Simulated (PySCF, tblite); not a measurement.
**C9H9N3: geometry, infrared bands and NMR shifts**

Wanted: the infrared bands and NMR shifts of C9H9N3 (`Cc1cnn(-c2ccccc2)n1`), by calculation.

Programs: tblite 0.8.0 and PySCF 2.14.0, with density-fitted response routines of our own. Each step states its level of theory. These are calculated values for one molecule in the gas phase, unless marked as measured. Atoms count from 0, in the outputs and in this text.

## 1. Starting geometry

21 atoms, charge 0, multiplicity 1; geometry from: force field or distance geometry start.

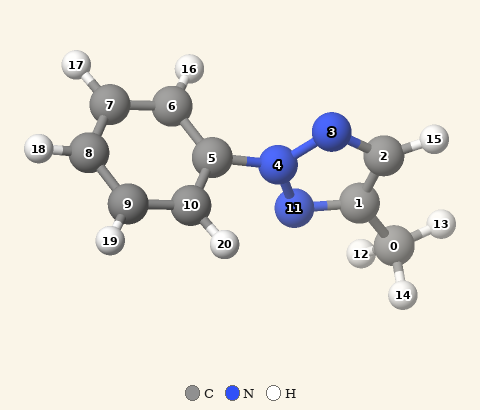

As it starts; carbon grey, nitrogen blue, hydrogen white, atoms numbered; sticks join atoms by distance.

## 2. Geometry optimisation with GFN2-xTB

What the job is given:

```
{"job": {"kind": "relax", "xc": "GFN2-xTB", "basis": "xTB"}, "charge": 0, "multiplicity": 1}
C      3.875700    -0.623000    -0.337800
C      2.586500     0.145000    -0.252600
C      2.379300     1.490500    -0.206600
N      1.019400     1.672000    -0.127500
N      0.426600     0.485000    -0.088600
C     -0.961600     0.161700    -0.012100
C     -1.817400     0.272000    -1.099200
C     -3.130000    -0.064900    -0.899700
C     -3.566400    -0.503700     0.339500
C     -2.734800    -0.613500     1.431900
C     -1.410200    -0.272800     1.228000
N      1.375500    -0.451800    -0.169500
H      3.707300    -1.518700    -0.962200
H      4.692700     0.000700    -0.727000
H      4.154300    -1.010600     0.665700
H      3.127000     2.272900    -0.237000
H     -1.452900     0.615200    -2.066900
H     -3.839200    -0.000700    -1.742700
H     -4.630100    -0.752900     0.438500
H     -3.112100    -0.953800     2.390500
H     -0.698300    -0.331600     2.053600
```

Run with:

```console
$ OMP_NUM_THREADS=1 python probes_run.py task.json out
```

One launch serves the whole session: the jobs run in the order shown.

The program printed:

```text
step      E/eV     max force
  0    -886.70162    3.396
  1    -886.97593    1.158
  2    -887.04752    0.669
  3    -887.08655    0.501
  4    -887.11294    0.402
  5    -887.12770    0.289
  6    -887.13869    0.213
  7    -887.14752    0.213
  8    -887.15405    0.242
  9    -887.15945    0.216
 10    -887.16410    0.135
 11    -887.16698    0.096
 12    -887.16823    0.087
 13    -887.16895    0.081
 14    -887.16980    0.071
 15    -887.17071    0.077
 16    -887.17139    0.055
 17    -887.17186    0.055
 18    -887.17233    0.055
 19    -887.17297    0.069
 20    -887.17380    0.067
 21    -887.17473    0.069
 22    -887.17577    0.076
 23    -887.17708    0.084
 24    -887.17896    0.111
 25    -887.18165    0.117
 26    -887.18493    0.126
 27    -887.18855    0.163
 28    -887.19230    0.162
 29    -887.19514    0.145
 30    -887.19798    0.119
 31    -887.20162    0.144
 32    -887.20662    0.156
 33    -887.21069    0.207
 34    -887.21504    0.353
 35    -887.22009    0.198
 36    -887.22603    0.152
 37    -887.23009    0.145
 38    -887.23345    0.145
 39    -887.23679    0.127
 40    -887.24118    0.105
 41    -887.24507    0.108
 42    -887.24743    0.103
 43    -887.24978    0.122
 44    -887.25273    0.120
 45    -887.25575    0.148
 46    -887.25858    0.139
 47    -887.26107    0.132
 48    -887.26426    0.108
 49    -887.26788    0.124
 50    -887.27349    0.155
 51    -887.27955    0.192
 52    -887.28687    0.225
 53    -887.29460    0.396
 54    -887.28843    0.628
 55    -887.30910    0.216
 56    -887.31643    0.211
 57    -887.33897    0.264
 58    -887.34713    0.270
 59    -887.36469    0.201
 60    -887.37012    0.209
 61    -887.37417    0.221
 62    -887.37900    0.210
 63    -887.38444    0.223
 64    -887.39179    0.136
 65    -887.39502    0.116
 66    -887.39900    0.144
 67    -887.40189    0.140
 68    -887.40509    0.128
 69    -887.40778    0.110
 70    -887.40993    0.087
 71    -887.41136    0.078
 72    -887.41242    0.071
 73    -887.41330    0.066
 74    -887.41418    0.062
 75    -887.41506    0.052
 76    -887.41589    0.054
 77    -887.41659    0.045
 78    -887.41713    0.046
 79    -887.41755    0.041
 80    -887.41794    0.056
 81    -887.41837    0.062
 82    -887.41880    0.054
 83    -887.41924    0.044
 84    -887.41975    0.061
 85    -887.42023    0.066
 86    -887.42063    0.055
 87    -887.42098    0.053
 88    -887.42133    0.066
 89    -887.42170    0.071
 90    -887.42203    0.066
 91    -887.42232    0.053
 92    -887.42260    0.043
 93    -887.42289    0.046
 94    -887.42322    0.052
 95    -887.42358    0.057
 96    -887.42398    0.061
 97    -887.42441    0.062
 98    -887.42487    0.055
 99    -887.42534    0.041
100    -887.42580    0.046
101    -887.42619    0.040
102    -887.42646    0.039
103    -887.42665    0.035
104    -887.42679    0.026
105    -887.42689    0.020
106    -887.42695    0.015
107    -887.42698    0.011
108    -887.42699    0.009
```

Relaxation path: (not every step is listed)

| step | energy from step 0 (eV) | largest force (eV/Å) |
| --- | --- | --- |
| 0 | 0.0000 | 3.3958 |
| 1 | -0.2743 | 1.1578 |
| 2 | -0.3459 | 0.6689 |
| 3 | -0.3849 | 0.5015 |
| 4 | -0.4113 | 0.4022 |
| 5 | -0.4261 | 0.2890 |
| 6 | -0.4371 | 0.2130 |
| 7 | -0.4459 | 0.2126 |
| 8 | -0.4524 | 0.2419 |
| 17 | -0.4702 | 0.0550 |
| 26 | -0.4833 | 0.1263 |
| 35 | -0.5185 | 0.1979 |
| 44 | -0.5511 | 0.1204 |
| 53 | -0.5930 | 0.3962 |
| 62 | -0.6774 | 0.2104 |
| 71 | -0.7097 | 0.0782 |
| 80 | -0.7163 | 0.0556 |
| 89 | -0.7201 | 0.0709 |
| 98 | -0.7233 | 0.0554 |
| 103 | -0.7250 | 0.0354 |
| 104 | -0.7252 | 0.0255 |
| 105 | -0.7253 | 0.0199 |
| 106 | -0.7253 | 0.0146 |
| 107 | -0.7254 | 0.0108 |
| 108 | -0.7254 | 0.0093 |

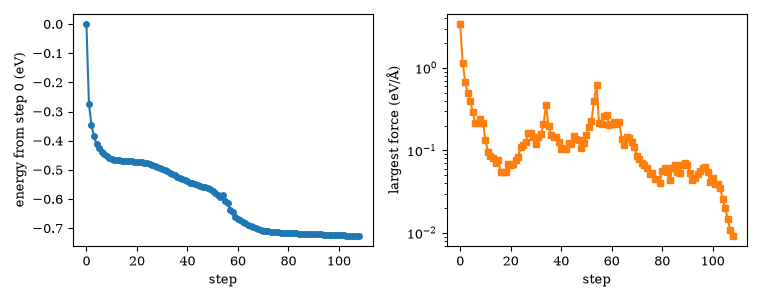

Energy and force, step by step.

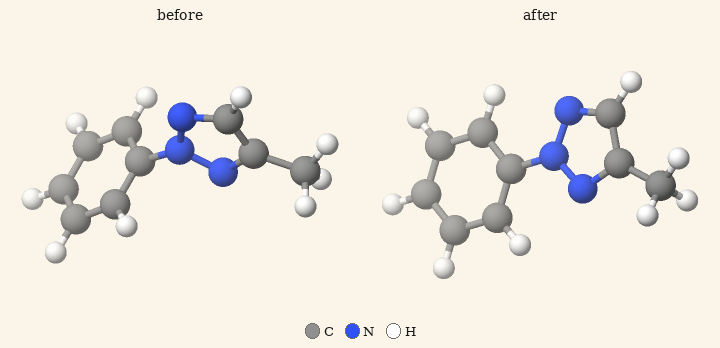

The geometry before (left) and after (right).

Distances of close pairs at the start and the end, largest changes first:

| bond | before (Å) | after (Å) | change (Å) |
| --- | --- | --- | --- |
| C2–N3 | 1.374 | 1.320 | -0.054 |
| C1–C2 | 1.362 | 1.407 | +0.045 |
| N4–C5 | 1.427 | 1.392 | -0.035 |
| C1–N11 | 1.353 | 1.325 | -0.028 |
| C0–H14 | 1.111 | 1.087 | -0.024 |
| C7–H17 | 1.104 | 1.080 | -0.024 |
| C0–C1 | 1.503 | 1.483 | -0.020 |
| C8–H18 | 1.097 | 1.080 | -0.017 |

The final coordinates are the input of the step that follows.

## 3. Vibrational analysis with GFN2-xTB

What the job is given:

```
{"job": {"kind": "ir", "xc": "GFN2-xTB", "basis": "xTB"}, "charge": 0, "multiplicity": 1}
C      3.886223    -0.353954     0.270506
C      2.545862     0.088983    -0.184986
C      2.204443     0.986844    -1.212832
N      0.888725     1.070983    -1.273451
N      0.457868     0.262164    -0.327559
C     -0.894330     0.063214    -0.061381
C     -1.850535     0.730225    -0.818856
C     -3.190098     0.528197    -0.545223
C     -3.575019    -0.331432     0.471705
C     -2.615157    -0.994416     1.220186
C     -1.271758    -0.801323     0.959866
N      1.413536    -0.344692     0.348960
H      4.123575    -1.328008    -0.157279
H      4.644864     0.358889    -0.043048
H      3.898775    -0.450010     1.353566
H      2.834585     1.547509    -1.871677
H     -1.527474     1.393603    -1.605068
H     -3.938453     1.044002    -1.128091
H     -4.622930    -0.484303     0.682132
H     -2.914927    -1.665792     2.010914
H     -0.506697    -1.303739     1.529957
```

The program printed:

```text
mode    cm-1     km/mol
  1     -39.3      0.25
  2      49.8      0.14
  3      90.4      0.83
  4     122.0      0.88
  5     220.8      1.18
  6     289.9      0.69
  7     307.0      0.33
  8     346.9      1.82
  9     372.7      0.01
 10     470.0      2.84
 11     485.7      0.08
 12     586.6      0.01
 13     647.9      0.25
 14     653.6      0.05
 15     656.9      4.49
 16     663.6     18.60
 17     726.7      4.65
 18     765.5     32.49
 19     826.7      3.30
 20     875.1      0.00
 21     900.3      2.07
 22     927.6      0.02
 23     930.8      0.03
 24     954.7     16.76
 25     988.7     10.59
 26    1004.7     37.88
 27    1032.6     11.87
 28    1057.8     19.70
 29    1074.7      1.34
 30    1089.4      4.05
 31    1108.7      2.19
 32    1141.2     63.84
 33    1180.2      0.06
 34    1182.2      2.00
 35    1264.7      6.92
 36    1303.1     39.98
 37    1328.5      0.20
 38    1342.8    135.86
 39    1389.4      2.35
 40    1395.1      0.72
 41    1433.5     27.04
 42    1447.9     18.78
 43    1463.7      7.59
 44    1479.8      0.53
 45    1483.2     70.17
 46    1543.6     34.25
 47    1593.0      0.32
 48    1594.3     21.49
 49    3002.4     22.11
 50    3040.2     17.87
 51    3043.6     20.06
 52    3081.5      0.24
 53    3087.4     33.02
 54    3096.7     57.51
 55    3113.9     12.08
 56    3114.8      4.04
 57    3187.9     21.23
```

The strongest bands and the atoms that carry them (share of the mass-weighted mode):

| cm⁻¹ | km/mol | atoms |
| --- | --- | --- |
| 1005 | 37.9 | N3 18 %, N11 16 %, C6 16 %, C10 14 % |
| 1141 | 63.8 | H15 22 %, N11 19 %, N3 13 % |
| 1303 | 40.0 | N4 47 %, N3 19 %, N11 13 % |
| 1343 | 135.9 | N4 28 %, N11 12 %, C1 11 % |
| 1483 | 70.2 | C5 26 %, N4 13 % |
| 1544 | 34.2 | C1 53 %, N11 17 %, C2 16 % |
| 3087 | 33.0 | H17 45 %, H19 44 % |
| 3097 | 57.5 | H18 46 %, H17 21 %, H19 21 % |

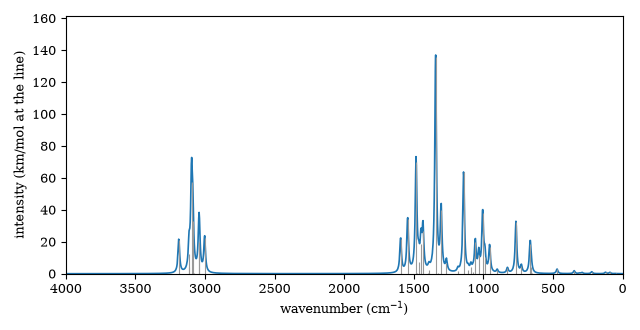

The infrared spectrum from these modes, unscaled. Lines are broadened to a width of 14 cm⁻¹ (Lorentzian).

## 4. Chemical shifts: PBE0/pcSseg-1

Same as in step 3 but for these lines:

```diff
@@ -1,2 +1,2 @@
-{"job": {"kind": "ir", "xc": "GFN2-xTB", "basis": "xTB"}, "charge": 0, "multiplicity": 1}
+{"job": {"kind": "nmr", "xc": "PBE0", "basis": "pcSseg-1"}, "charge": 0, "multiplicity": 1}
 C      3.886223    -0.353954     0.270506
```

Level: GIAO PBE0/pcSseg-1 NMR shielding, non-relativistic, gas phase.

The program printed:

```text
coarse grid: 18544 points
cycle   1  E = -511.8014678273  dE =  2.555e+00  |g| = 5.981e-01  |ddm| = 4.668e+00
cycle   2  E = -511.6861924149  dE =  1.153e-01  |g| = 9.734e-01  |ddm| = 1.212e+00
cycle   3  E = -511.8780520366  dE = -1.919e-01  |g| = 1.584e-01  |ddm| = 7.917e-01
cycle   4  E = -511.8833566741  dE = -5.305e-03  |g| = 6.768e-02  |ddm| = 2.174e-01
cycle   5  E = -511.8844374779  dE = -1.081e-03  |g| = 1.723e-02  |ddm| = 6.443e-02
cycle   6  E = -511.8844977996  dE = -6.032e-05  |g| = 4.418e-03  |ddm| = 1.707e-02
cycle   7  E = -511.8845017490  dE = -3.949e-06  |g| = 1.678e-03  |ddm| = 5.609e-03
final grid: 182200 points
cycle   8  E = -511.9514442006  dE = -4.874e-05  |g| = 8.453e-03  |ddm| = 5.182e-02
cycle   9  E = -511.9514391225  dE =  5.078e-06  |g| = 9.876e-03  |ddm| = 1.832e-02
cycle  10  E = -511.9514610906  dE = -2.197e-05  |g| = 2.703e-03  |ddm| = 1.018e-02
cycle  11  E = -511.9514627097  dE = -1.619e-06  |g| = 3.441e-04  |ddm| = 2.584e-03
cycle  12  E = -511.9514627324  dE = -2.273e-08  |g| = 1.380e-04  |ddm| = 4.461e-04
cycle  13  E = -511.9514627372  dE = -4.754e-09  |g| = 3.755e-05  |ddm| = 1.670e-04
cycle  14  E = -511.9514627375  dE = -2.924e-10  |g| = 1.762e-05  |ddm| = 4.768e-05
converged SCF energy = -511.9514627375

GIAO shielding tensors (ppm)
atom      isotropic    diamagn.    paramagn.     s11        s22        s33       span
  0 C      173.623     244.318     -70.695    163.466    167.429    189.973     26.507
  1 C       36.657     263.207    -226.550    -37.246     24.023    123.195    160.442
  2 C       47.200     255.556    -208.356    -35.891     55.029    122.462    158.352
  3 N      -86.713     325.879    -412.592   -324.952   -118.372    183.185    508.137
  4 N      -16.571     336.642    -353.213   -116.697     -4.746     71.730    188.427
  5 C       43.265     248.280    -205.016    -53.660     48.537    134.917    188.576
  6 C       63.676     253.421    -189.745    -28.281     41.160    178.151    206.432
  7 C       52.461     253.355    -200.894    -57.297     37.009    177.670    234.967
  8 C       54.598     254.074    -199.476    -55.468     41.444    177.817    233.284
  9 C       52.456     253.280    -200.824    -57.464     37.276    177.556    235.020
 10 C       63.464     254.327    -190.863    -28.015     40.876    177.529    205.544
 11 N      -80.587     328.233    -408.820   -308.480   -110.601    177.320    485.799
 12 H       29.058      26.862       2.196     25.018     26.550     35.607     10.589
 13 H       29.366      26.420       2.946     24.387     28.423     35.288     10.902
 14 H       28.898      28.046       0.852     23.654     27.980     35.060     11.407
 15 H       24.104      32.946      -8.842     21.590     24.100     26.623      5.034
 16 H       23.045      32.834      -9.789     17.188     23.977     27.970     10.781
 17 H       23.975      29.030      -5.055     20.438     24.577     26.911      6.473
 18 H       24.208      28.123      -3.915     20.955     24.797     26.873      5.918
 19 H       23.971      29.841      -5.871     20.416     24.503     26.993      6.577
 20 H       23.041      34.080     -11.039     17.018     23.969     28.136     11.118
```

It took 2.3 min on 1 thread, shared host.

Shifts follow as δ = σ(reference) − σ, with reference shieldings (ppm) from runs at the same level and on the same kind of geometry: ¹H TMS 31.72, ¹³C TMS 186.9, ¹⁵N NH3 267.7. The references are single molecules in the gas phase, so shifts against H2O, NH3 or PH3 are not on the usual liquid scales. Atoms listed in one row are averaged.

| atoms | environment | σ (ppm) | δ (ppm) | δ scaled to CDCl3 |
| --- | --- | --- | --- | --- |
| C1 | substituted aromatic carbon next to a ring nitrogen | 36.7 | 150.3 | 144.7 |
| C5 | aromatic carbon bearing nitrogen | 43.3 | 143.7 | 138.3 |
| C2 | aromatic CH next to a ring nitrogen | 47.2 | 139.7 | 134.5 |
| C7, C9 | aromatic CH | 52.5 | 134.5 | 129.3 |
| C8 | aromatic CH | 54.6 | 132.3 | 127.2 |
| C6, C10 | aromatic CH | 63.6 | 123.4 | 118.5 |
| C0 | methyl carbon on an aromatic ring | 173.6 | 13.3 | 11.1 |
| H16, H20 | hydrogen on an aromatic CH | 23.04 | 8.67 | 8.28 |
| H17, H19 | hydrogen on an aromatic CH | 23.97 | 7.74 | 7.41 |
| H15 | hydrogen on an aromatic CH next to a ring nitrogen | 24.10 | 7.61 | 7.28 |
| H18 | hydrogen on an aromatic CH | 24.21 | 7.51 | 7.18 |
| H12, H13, H14 | hydrogen on a methyl carbon on an aromatic ring | 29.11 | 2.61 | 2.57 |
| N3 | pyridine-type nitrogen of an azole | -86.7 | 354.4 | – |
| N11 | pyridine-type nitrogen of an azole | -80.6 | 348.3 | – |
| N4 | pyrrole-type ring nitrogen | -16.6 | 284.3 | – |

The scaled column applies a straight-line fit of computed shieldings to shifts measured in CDCl3 (root-mean-square error 0.16 ppm for H, 1.9 ppm for C).

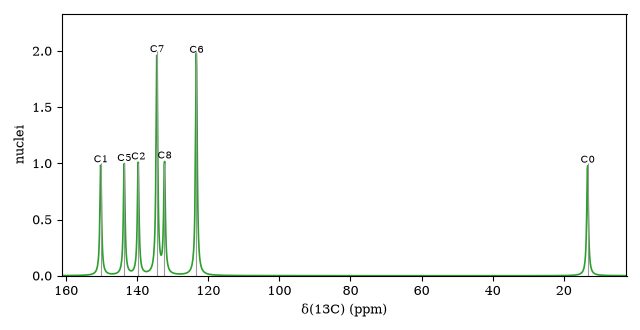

¹³C lines at the computed shifts, without couplings. Lines are broadened to a width of 0.55 ppm (Lorentzian).

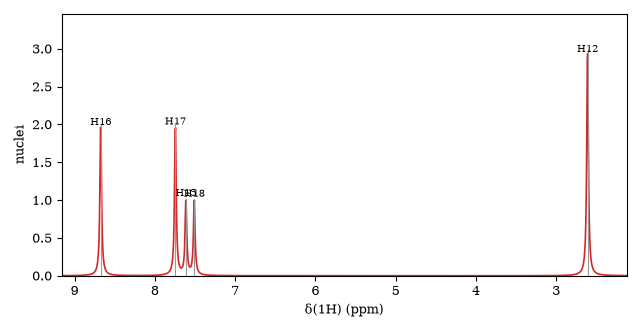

¹H lines at the computed shifts, without couplings. Lines are broadened to a width of 0.02 ppm (Lorentzian).

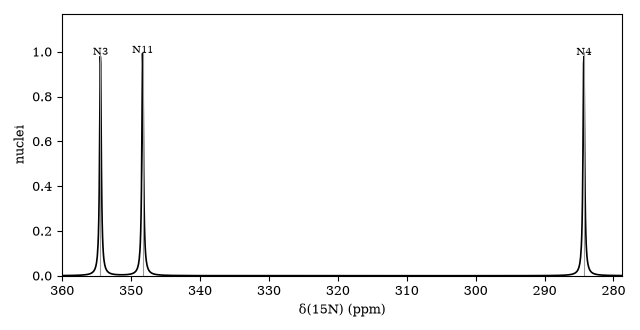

¹⁵N lines at the computed shifts, without couplings. Lines are broadened to a width of 0.28 ppm (Lorentzian).

The run also stored atomic charges by several schemes (e):

| atoms | Mulliken | IAO | Hirshfeld | ESP fit |
| --- | --- | --- | --- | --- |
| C0 | -0.13 | -0.44 | -0.11 | -0.64 |
| C1 | -0.05 | 0.07 | 0.03 | 0.42 |
| C2 | 0.06 | -0.11 | -0.03 | -0.16 |
| N3 | -0.20 | -0.23 | -0.12 | -0.43 |
| N4 | -0.38 | 0.16 | 0.10 | 0.65 |
| C5 | 0.31 | 0.09 | 0.04 | -0.11 |
| C6, C10 | -0.09 | -0.16 | -0.06 | -0.09 |
| C7, C9 | -0.06 | -0.14 | -0.04 | -0.13 |
| C8 | -0.07 | -0.16 | -0.05 | -0.19 |
| N11 | -0.23 | -0.25 | -0.12 | -0.53 |

Hirshfeld charges:

C0 -0.11; C1 0.03; C2 -0.03; N3 -0.12; N4 0.10; C5 0.04; C6 -0.06; C7 -0.04; C8 -0.05; C9 -0.04; C10 -0.06; N11 -0.12; H12 0.05; H13 0.05; H14 0.05; H15 0.06; H16 0.05; H17 0.05; H18 0.05; H19 0.05; H20 0.04

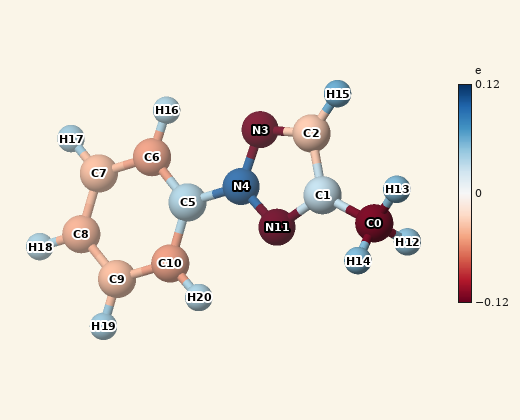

Hirshfeld charges, as colours on the atoms.

Mayer bond orders: C0–C1 1.07, C1–C2 1.30, C2–N3 1.52, N3–N4 1.23, N4–C5 0.78, C5–C6 1.40, C6–C7 1.44, C7–C8 1.43, C8–C9 1.43, C9–C10 1.44, N4–N11 1.22, N11–C1 1.46, C10–C5 1.40.

Ring of atoms C1, C2, N3, N4, N11: NICS(0) -10.4, NICS(1) -11.7, NICS(1)zz -27.9 ppm.

Ring of atoms C5, C6, C7, C8, C9, C10: NICS(0) -8.3, NICS(1) -10.6, NICS(1)zz -26.1 ppm.

## 5. Results

| quantity | value |
| --- | --- |
| strongest single infrared mode (GFN2-xTB) | 1343 cm⁻¹, 136 km/mol |
| zero-point energy (GFN2-xTB) | 102.3 kcal/mol |
| ¹³C shifts against TMS (PBE0/pcSseg-1) | 150.3, 143.7, 139.7, 134.5, 132.3, 123.4, 13.3 ppm |
| ¹H shifts against TMS (PBE0/pcSseg-1) | 8.67, 7.74, 7.61, 7.51, 2.61 ppm |
| ¹⁵N shifts against NH3 (PBE0/pcSseg-1) | 354.4, 348.3, 284.3 ppm |

**Reading.** The optimisation took 108 steps and gained 0.725 eV; among the bonded pairs, C2–N3 changed most, from 1.374 to 1.320 Å. The lowest mode is imaginary (39i cm⁻¹), so the xTB geometry is not a minimum. The strongest single mode, at 1343 cm⁻¹, has its largest shares on N4, N11 and C1 (the list is cut at 3 atoms). Unscaled tight-binding wavenumbers are off by several per cent, some by more. Its intensities can rank the bands wrongly. NICS(1)zz of -28 ppm above the planar ring from C1 marks a diatropic (aromatic) ring current. NICS(1)zz of -26 ppm above the planar ring from C5 marks a diatropic (aromatic) ring current.
